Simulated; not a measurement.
**Single-point calculation of Si$_{2}$N**

System: Si$_{2}$N (slab, 3 atoms in the cell).
Method: DFT, PBE, dispersion d3bj, plane waves, PAW, spin-polarised.

Figures and captions count atoms from 1; the log counts them from 0 in places.

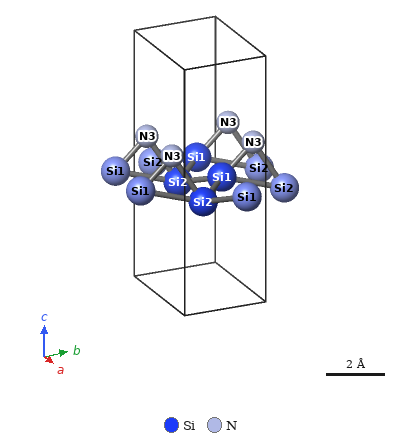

*The structure as given in the input (ball-and-stick view of the 2 × 1 repeat of the cell, with the vacuum cut short, seen slightly off an axis; neighbours outside the cell are drawn fainter; atoms are numbered from 1 in the order of the input).*

The input
```yaml
crystal:
  lattice:
    - [3.8472023606, 0.0, 0.0]
    - [-1.9236011803, 3.3317749778, 0.0]
    - [0.0, 0.0, 15.972348569]
  atoms:
    - { symbol: Si, position: [0.3333333334, 0.6666666667, 0.2800056954] }
    - { symbol: Si, position: [0.6666666666, 0.3333333333, 0.2504328016] }
    - { symbol: "N", position: [0.5, 1.0, 0.3538741574], spin: 3.0 }
basis:
  ecutwfc: 420
kpoints:
  mp_grid: { grid: [11, 11, 1] }
hamiltonian:
  xc: pbe
  dispersion: d3bj
scf:
  occupations: { method: gaussian, width: 0.1 }
  algorithm: density_mixing
output:
  forces: true
  eigenvalues: true
magnetization:
  spin_polarized: true
efield:
  axis: 3
  dipole_correction: true
  ramp_width: 0.04
```

Launched with:
```bash
dft run input.yaml --threads 1 --pin off --max-ram 3072MiB --backend cpu --events-out ev --progress --plain --runs-dir out
```

The program's output
```
Engine: dft, aarch64-unknown-linux-gnu
Pseudopotentials: kind: paw
Pseudopotential: Si, paw, valence charge 4, recommended cutoff 420 eV (normal), Si.paw
Pseudopotential: N, paw, valence charge 5, recommended cutoff 420 eV (normal), N.paw
Functional definition: PBE
  parameter kappa = 0.804
  parameter beta = 0.06672455060314922
  exchange = pbe_x(kappa = kappa, mu = beta*pi^2/3)
  correlation = pbe_c(beta = beta)
Crystal: 3 atoms, lattice volume = 204.734 Å³
Basis set: ecut = 420 eV, 3989 PW (Γ), exchange–correlation on 54×54×216 points (8 copies of the dense FFT grid, shifted against one another)
Bands: 12, of which v1, the nominal top of the filled ones, is band 7 counted from 1 (6 counted from 0)
Symmetry: 2 space group operations
k-points: 36 of 121 (time reversal used)
Non-local potential: Si, projectors of the file, l = 0: 2, l = 1: 2, l = 2: 2
Non-local potential: N, projectors of the file, l = 0: 2, l = 1: 2, l = 2: 1
PAW form: soft (Blöchl's): semilocal exchange-correlation on the pseudo side does not see the compensation charge
PAW one-centre angular grid: Si, 110 points (default); XC on 64 Gauss nodes
PAW one-centre angular grid: N, 110 points (default); XC on 64 Gauss nodes
Initial density: superposition of atomic densities (neutral atoms: chi_scale 0, normalization atom)
Starting moments: Σ|m| = 3 μB on 1 of 3 sites
Initial wavefunctions: pseudopotential atomic-orbital guess
Functional: x = pbe(κ = 0.804, μ = 0.2195149727645171), c = pbe(β = 0.06672455060314922)
SCF iter   1: F=—  HF=-1653.010127 eV  |F-HF|=—  |Δ(HF+E_count)|=         —  Δρ=5.79e-2 (↑1.91e-2 ↓5.79e-2)  dr2=9.63e0  dr2_m=2.29e0  M=1.000 μB ∫|m|=1.273 μB  β_m=0.30  ethr=3.10e-3  p=-0.000 e·Å  D=-7.00e-9 V/Å  ΔV_dip=0.00 eV  dr2_dipole=9.02e-1  V_vac-E_F(+/−)=7.44/7.44 eV  ⟨swp⟩=8.7  Hψ=7964  notcnv=0
efield: sawtooth ramp at fractional position 0.7822 (placed from the atoms, in the widest stretch of the axis that holds none; the zero of the levels goes with the place), width 0.0400; the density the first Hamiltonian is built on has a dipole p = -0.000 e·Å; the dipole correction subtracts the counter field D = -7.00e-9 V/Å, which shifts the + side's vacuum level by +0.00 eV against the − side's; the planar-averaged density in the ramp window peaks in size at 2.1e-8 e/Å³
preconditioner: auto → LDOS  [metal: Δε(μ)=0.028 eV  Ē_g=9.575 eV  σ=0.100 eV  W_gap=0.15  n_scr=8 (ndim 8)  ℏωp=8.6 eV  f_vac=0.634  D(μ)=0.62/eV (n_scr^D=2)]
spin=Collinear: LDOS preconditioning applied to the charge; magnetization (m = ρ↑ − ρ↓) channel mixes plain (no charge-response kernel on spin).
SCF iter   2: F=—  HF=-1652.766322 eV  |F-HF|=—  |Δ(HF+E_count)|=   2.44e-1  Δρ=3.80e-2 (↑1.50e-2 ↓3.80e-2)  dr2=3.77e0  dr2_m=1.11e0  M=1.000 μB ∫|m|=1.209 μB  β_m=0.30  ethr=3.10e-3  p=-0.051 e·Å  D=-4.47e-2 V/Å  ΔV_dip=0.71 eV  dr2_dipole=4.11e-1  V_vac-E_F(+/−)=7.22/6.51 eV  ⟨swp⟩=3.4  Hψ=2429  notcnv=0  defer=79  κ⁻¹=1.0e0(r=1)
SCF iter   3: F=—  HF=-1652.518075 eV  |F-HF|=—  |Δ(HF+E_count)|=   2.48e-1  Δρ=1.98e-2 (↑1.98e-2 ↓1.54e-2)  dr2=1.85e-1  dr2_m=5.29e-1  M=1.000 μB ∫|m|=1.178 μB  β_m=0.30  ethr=3.10e-3  p=-0.149 e·Å  D=-1.32e-1 V/Å  ΔV_dip=2.11 eV  dr2_dipole=3.53e-3  V_vac-E_F(+/−)=6.82/4.71 eV  ⟨swp⟩=4.3  Hψ=2420  notcnv=0  defer=80  κ⁻¹=9.1e-3(r=2)
SCF iter   4: F=—  HF=-1652.697246 eV  |F-HF|=—  |Δ(HF+E_count)|=   1.79e-1  Δρ=1.58e-2 (↑1.11e-2 ↓1.58e-2)  dr2=2.06e-1  dr2_m=3.29e-1  M=0.989 μB ∫|m|=1.129 μB  β_m=0.30  ethr=1.43e-3  p=-0.135 e·Å  D=-1.20e-1 V/Å  ΔV_dip=1.91 eV  dr2_dipole=2.80e-2  V_vac-E_F(+/−)=7.13/5.22 eV  ⟨swp⟩=3.4  Hψ=2088  notcnv=0  defer=82  κ⁻¹=4.3e-3(r=3)
SCF iter   5: F=—  HF=-1652.779285 eV  |F-HF|=—  |Δ(HF+E_count)|=   8.20e-2  Δρ=1.07e-2 (↑9.65e-3 ↓1.07e-2)  dr2=1.98e-2  dr2_m=1.94e-1  M=0.958 μB ∫|m|=1.077 μB  β_m=0.30  ethr=1.43e-3  p=-0.159 e·Å  D=-1.40e-1 V/Å  ΔV_dip=2.24 eV  dr2_dipole=3.07e-3  V_vac-E_F(+/−)=7.15/4.91 eV  ⟨swp⟩=2.4  Hψ=1186  notcnv=0  defer=82  κ⁻¹=4.3e-5(r=4)
SCF iter   6: F=—  HF=-1652.838219 eV  |F-HF|=—  |Δ(HF+E_count)|=   5.89e-2  Δρ=8.26e-3 (↑7.67e-3 ↓8.26e-3)  dr2=3.54e-3  dr2_m=1.19e-1  M=0.936 μB ∫|m|=1.038 μB  β_m=0.30  ethr=1.52e-4  p=-0.167 e·Å  D=-1.47e-1 V/Å  ΔV_dip=2.35 eV  dr2_dipole=5.55e-4  V_vac-E_F(+/−)=7.22/4.86 eV  ⟨swp⟩=2.8  Hψ=1525  notcnv=0  defer=82  κ⁻¹=8.8e-6(r=5)
SCF iter   7: F=—  HF=-1652.873222 eV  |F-HF|=—  |Δ(HF+E_count)|=   3.50e-2  Δρ=6.66e-3 (↑6.03e-3 ↓6.66e-3)  dr2=3.62e-3  dr2_m=7.54e-2  M=0.920 μB ∫|m|=1.007 μB  β_m=1.20  ethr=2.73e-5  p=-0.169 e·Å  D=-1.49e-1 V/Å  ΔV_dip=2.39 eV  dr2_dipole=5.72e-4  V_vac-E_F(+/−)=7.26/4.88 eV  ⟨swp⟩=2.2  Hψ=1586  notcnv=0  defer=82
Mixer restart at iter 7: flushing history
spin-set hold released at iteration 7 (site moments contracting): the magnetisation degrees of freedom join the quasi-Newton model from the next iteration; the mixer history was flushed
SCF iter   8: F=—  HF=-1652.920756 eV  |F-HF|=—  |Δ(HF+E_count)|=   4.75e-2  Δρ=1.96e-3 (↑1.11e-3 ↓1.96e-3)  dr2=1.28e-2  dr2_m=3.89e-3  M=0.856 μB ∫|m|=0.908 μB  β_m=0.35  ethr=2.73e-5  p=-0.170 e·Å  D=-1.50e-1 V/Å  ΔV_dip=2.40 eV  dr2_dipole=1.99e-3  V_vac-E_F(+/−)=7.33/4.93 eV  ⟨swp⟩=3.7  Hψ=1746  notcnv=0  defer=82
density mixer auto → msr1: a metal under ldos (density of states about μ 0.96 of a free-electron gas's, 8 screened modes)
SCF iter   9: F=—  HF=-1652.927945 eV  |F-HF|=—  |Δ(HF+E_count)|=   7.19e-3  Δρ=1.43e-3 (↑8.90e-4 ↓1.43e-3)  dr2=7.18e-3  dr2_m=2.17e-3  M=0.833 μB ∫|m|=0.878 μB  β_m=0.67  ethr=2.73e-5  p=-0.173 e·Å  D=-1.53e-1 V/Å  ΔV_dip=2.44 eV  dr2_dipole=1.11e-3  V_vac-E_F(+/−)=7.36/4.92 eV  ⟨swp⟩=2.5  Hψ=1245  notcnv=0  defer=82
SCF iter  10: F=—  HF=-1652.938050 eV  |F-HF|=—  |Δ(HF+E_count)|=   1.01e-2  Δρ=5.19e-4 (↑5.19e-4 ↓5.13e-4)  dr2=5.93e-5  dr2_m=4.88e-4  M=0.755 μB ∫|m|=0.783 μB  β_m=0.84  ethr=2.73e-5  p=-0.180 e·Å  D=-1.59e-1 V/Å  ΔV_dip=2.54 eV  dr2_dipole=3.06e-6  V_vac-E_F(+/−)=7.43/4.90 eV  ⟨swp⟩=2.2  Hψ=1300  notcnv=0  defer=82
SCF iter  11: F=—  HF=-1652.939258 eV  |F-HF|=—  |Δ(HF+E_count)|=   1.21e-3  Δρ=2.78e-4 (↑2.78e-4 ↓2.15e-4)  dr2=5.79e-5  dr2_m=1.10e-4  M=0.710 μB ∫|m|=0.734 μB  β_m=0.92  ethr=4.56e-7  p=-0.180 e·Å  D=-1.59e-1 V/Å  ΔV_dip=2.54 eV  dr2_dipole=9.15e-6  V_vac-E_F(+/−)=7.45/4.91 eV  ⟨swp⟩=3.6  Hψ=2069  notcnv=0  defer=81
SCF iter  12: F=—  HF=-1652.939550 eV  |F-HF|=—  |Δ(HF+E_count)|=   2.92e-4  Δρ=1.61e-4 (↑1.61e-4 ↓1.12e-4)  dr2=2.36e-5  dr2_m=3.20e-5  M=0.685 μB ∫|m|=0.707 μB  β_m=0.96  ethr=4.45e-7  p=-0.180 e·Å  D=-1.59e-1 V/Å  ΔV_dip=2.54 eV  dr2_dipole=1.57e-6  V_vac-E_F(+/−)=7.45/4.91 eV  ⟨swp⟩=2.1  Hψ=1334  notcnv=0  defer=80
SCF iter  13: F=—  HF=-1652.939673 eV  |F-HF|=—  |Δ(HF+E_count)|=   1.23e-4  Δρ=6.86e-5 (↑6.86e-5 ↓5.57e-5)  dr2=3.60e-5  dr2_m=3.86e-6  M=0.661 μB ∫|m|=0.681 μB  β_m=0.86  ethr=1.81e-7  p=-0.180 e·Å  D=-1.59e-1 V/Å  ΔV_dip=2.54 eV  dr2_dipole=4.72e-6  V_vac-E_F(+/−)=7.46/4.92 eV  ⟨swp⟩=3.3  Hψ=1626  notcnv=0  defer=79
SCF iter  14: F=—  HF=-1652.939685 eV  |F-HF|=—  |Δ(HF+E_count)|=   1.17e-5  Δρ=1.74e-5 (↑1.69e-5 ↓1.74e-5)  dr2=1.75e-6  dr2_m=3.88e-7  M=0.650 μB ∫|m|=0.670 μB  β_m=0.93  ethr=1.81e-7  p=-0.180 e·Å  D=-1.59e-1 V/Å  ΔV_dip=2.53 eV  dr2_dipole=2.32e-7  V_vac-E_F(+/−)=7.46/4.92 eV  ⟨swp⟩=2.0  Hψ=1287  notcnv=0  defer=79
SCF iter  15: F=—  HF=-1652.939686 eV  |F-HF|=—  |Δ(HF+E_count)|=   1.13e-6  Δρ=9.27e-6 (↑3.78e-6 ↓9.27e-6)  dr2=1.94e-7  dr2_m=4.95e-8  M=0.649 μB ∫|m|=0.669 μB  β_m=0.88  ethr=1.35e-8  p=-0.179 e·Å  D=-1.59e-1 V/Å  ΔV_dip=2.53 eV  dr2_dipole=9.89e-10  V_vac-E_F(+/−)=7.46/4.92 eV  ⟨swp⟩=2.3  Hψ=1254  notcnv=0  defer=79
SCF iter  16: F=—  HF=-1652.939686 eV  |F-HF|=—  |Δ(HF+E_count)|=   5.26e-8  Δρ=2.19e-6 (↑2.18e-6 ↓2.19e-6)  dr2=1.68e-8  dr2_m=7.12e-9  M=0.649 μB ∫|m|=0.669 μB  β_m=0.94  ethr=7.69e-10  p=-0.179 e·Å  D=-1.59e-1 V/Å  ΔV_dip=2.53 eV  dr2_dipole=1.48e-9  V_vac-E_F(+/−)=7.46/4.92 eV  ⟨swp⟩=15.1  Hψ=6468  notcnv=0
SCF iter  17: F=—  HF=-1652.939686 eV  |F-HF|=—  |Δ(HF+E_count)|=   4.38e-8  Δρ=6.66e-7 (↑5.64e-7 ↓6.66e-7)  dr2=1.96e-9  dr2_m=5.56e-10  M=0.649 μB ∫|m|=0.669 μB  β_m=0.91  ethr=1.29e-10  p=-0.179 e·Å  D=-1.59e-1 V/Å  ΔV_dip=2.53 eV  dr2_dipole=2.88e-10  V_vac-E_F(+/−)=7.46/4.92 eV  ⟨swp⟩=6.1  Hψ=3608  notcnv=0
SCF iter  18: F=-1652.939686 eV  HF=-1652.939686 eV  |F-HF|=8.24e-10  |Δ(HF+E_count)|=   4.60e-9  Δρ=2.41e-7 (↑2.41e-7 ↓2.13e-7)  dr2=1.74e-10  dr2_m=7.18e-11  M=0.649 μB ∫|m|=0.669 μB  ethr=1.51e-11  p=-0.179 e·Å  D=-1.59e-1 V/Å  ΔV_dip=2.53 eV  dr2_dipole=9.18e-13  V_vac-E_F(+/−)=7.46/4.92 eV  ⟨swp⟩=4.5  Hψ=3030  notcnv=0
SCF 1 converged in 18 iterations: F = -1652.939686 eV  dr2 = 1.74e-10
  greatest PAW one-centre occupation: 0.835 electrons in one spin orbital (limit 2), on the N atom at site 2 (counted from 0), in its partial waves of l = 0
```

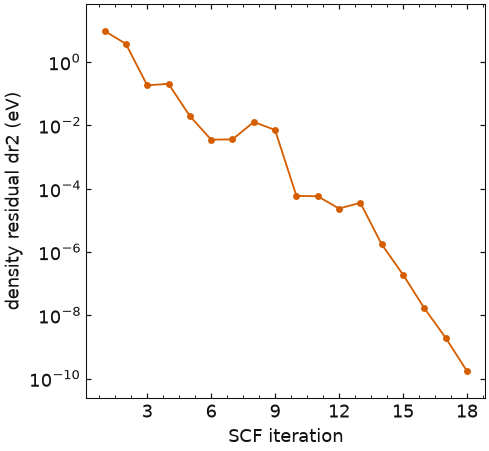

*Convergence of the self-consistent field: density residual dr2 against the SCF iteration.*

The residual comes down, with one marked jump up, by a factor of about 4, at step 8.

```
SCF converged after 18 iterations
Magnetization: 0.6486 μB (6.8243 up, 6.1757 down)
Absolute magnetization: 0.6698 μB (∫|ρ↑−ρ↓|, with the PAW one-centre terms)
Spin contamination: 0.0040 ħ² per cell (⟨S²⟩ above its minimum at these occupations)
Per-site moments (μB) at R_I (Å): [(0.00946080121879061, 0.6683857697597947), (0.04386085237099858, 0.8211944979205624), (0.23319492501530414, 0.6683857697597947)]
Free energy (F): -1652.939686 eV
Harris-Foulkes:  -1652.939686 eV  (|F-HF|=8.24e-10)
Internal energy: -1652.928512 eV  (E = F + TS)
E sigma→0 (E₀):  -1652.934099 eV
Entropy (-TS):   -0.011174 eV (-3.725 meV/atom)
Fermi energy:    -3.472095 eV
Dipole field:    D = -0.158613 V/Å  (p = -0.179459 e·Å, saw-weighted, corrected)
Work function:   Φ+ = 7.4582 eV   Φ− = 4.9247 eV
Levels:          The Fermi level and band energies are counted from a zero that moves with the ramp; work functions are not
--- Per-component energies (eV) ---
  E_band       = -115.940264
  E_kinetic    = 209.460565
  E_local      = -2410.371278  (includes V_loc(G=0)·N_el)
  E_nonlocal   = 99.896285
  E_hartree    = 1088.218710
  E_xc         = -169.345062
  E_vxc        = -168.041672  (∫ρ·V_xc dr)
  E_paw        = -1152.176591  (= ΣΔE_a)
  E_vpaw       = -23.256930  (= ΣTr[D̂ρ^β])
  E_aug_tail   = 0.000101  (compensation charges beyond the density's cutoff)
  E_efield     = 0.014232  (sawtooth field / dipole correction)
  E_vefield    = -0.064944  (∫n·V_field dr)
  E_ewald      = 681.773625
  E_disp       = -0.399099  (pairwise vdW)
  E_smearing   = -0.011174  (= −TS)
  E_closure    = 0.000000  (closes the sum)
  Σ components = -1652.939686   (vs F -1652.939686, Δ=0.00e0)
--- Forces (eV/Å), atoms counted from 1 ---
  atom   1  Si     0.00000000    -1.77415846    -1.10347609
  atom   2  Si     0.00000000    -1.06171626     1.11033208
  atom   3  N      0.00000000     2.83586800    -0.00684255
  max |Σ_I F_I| component: 1.34e-5 eV/Å
--- Band table (eV; the first three rows and the last of 72) ---
  k-point 0 ↑: bands = ["-18.8030", "-12.4184", "-6.6014", "-6.4001", "-5.0939", "-4.8140", "-4.3629", "-0.6687", "0.0820", "0.7039", "1.1974", "1.6979"]
  k-point 1 ↑: bands = ["-18.7638", "-12.4006", "-7.2602", "-6.0195", "-5.4663", "-4.5484", "-4.0016", "-1.1585", "-0.2344", "0.7743", "1.8203", "1.8619"]
  k-point 2 ↑: bands = ["-18.6546", "-12.3627", "-7.9998", "-5.9965", "-5.9067", "-4.0895", "-3.5266", "-1.8347", "-0.6959", "1.1170", "2.2314", "2.6136"]
  k-point 35 ↓: bands = ["-18.0546", "-10.9270", "-9.6714", "-7.3272", "-5.4987", "-4.6832", "-2.8713", "-0.7566", "0.0249", "2.3803", "3.0831", "3.9794"]
```

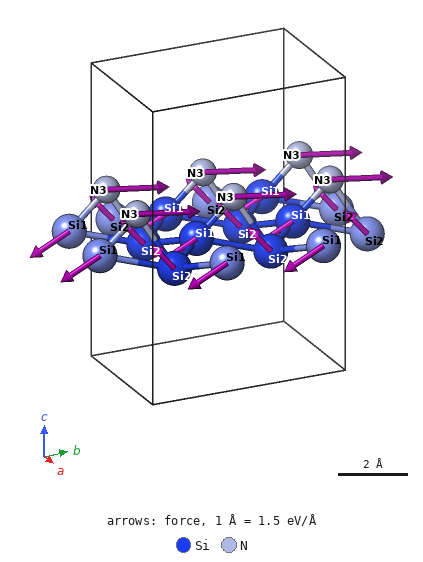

*Forces on the atoms as pink arrows (ball-and-stick view of the 2 × 2 repeat of the cell, with the vacuum cut short, seen slightly off an axis; neighbours outside the cell are drawn fainter; atoms are numbered from 1 in the order of the input).*

The largest act on N3 (2.84 eV/Å); Si1 (2.09 eV/Å); Si2 (1.54 eV/Å). The geometry is not a stationary point of this energy.

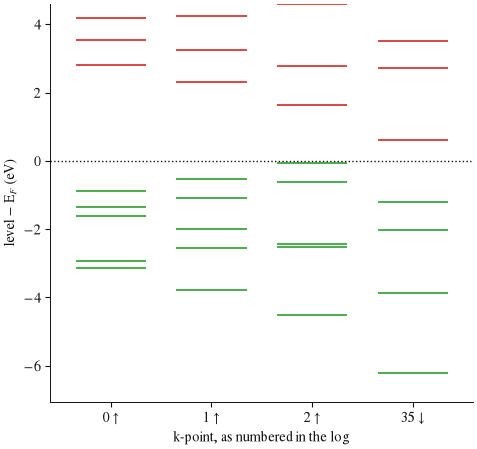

*Kohn–Sham levels near the Fermi level (dotted) at the few k-points that the log prints; levels within 0.02 eV of each other stand side by side.*

The system is metallic on the full mesh.

Key numbers

| quantity | value |
| --- | --- |
| outcome | converged |
| electrons treated | 13 |
| free energy | −1652.9397 eV |
| Fermi energy | −3.472 eV |
| gap on the k-point mesh | none (metallic) |
| net moment of the cell | 0.65 μB |
| integrated absolute moment | 0.67 μB |
| largest force (length of the vector) | 2.836 eV/Å |
| hardware | 1 thread of Arm Neoverse N1, 24 GiB of memory available, shared host |
| wall time | 49 s |
| peak memory | 0.47 GiB |

Remarks

Settings chosen away from the usual ones: scf.algorithm set to density_mixing; kpoints.mp_grid.grid set to [11, 11, 1] (from [9, 9, 1]).
